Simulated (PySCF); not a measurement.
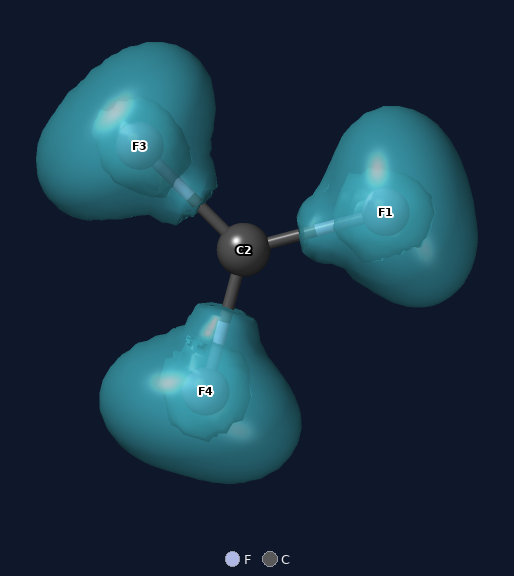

The picture shows: CF3 (SMILES FC(F)=[F+]) (charge +1). Isosurface of the ELF at 0.75 (cyan), seen across its widest extent. Core shells and regions of very low density are left out.

Geometry: PBE0-D3(BJ)/ma-def2-SVP.

Computed with DFT single point, gas phase, functional wB97X in PySCF 2.14.0, density-fitted response routines.

```tsv
atom	x (Å)	y (Å)	z (Å)
F	0.6817	-1.0235	-0.0758
C	0.0106	0.0047	-0.0229
F	0.5621	1.1022	-0.0510
F	-1.2135	-0.0644	0.0582
```

Describe the localisation domains.

At this value the surface marks out three regions on F in which the atom's valence shell and bonds are merged.

Values along some short contacts:
C–F (1.23 Å): the ELF peaks at about 0.85 between the atoms, as expected for a shared but strongly polarised pair.

Timing: the PySCF run behind this (4 atoms in its input) took 3 s on one thread of Arm Neoverse V1, with a peak memory of 0.49 GiB. The host was shared with other jobs, which can slow a run.
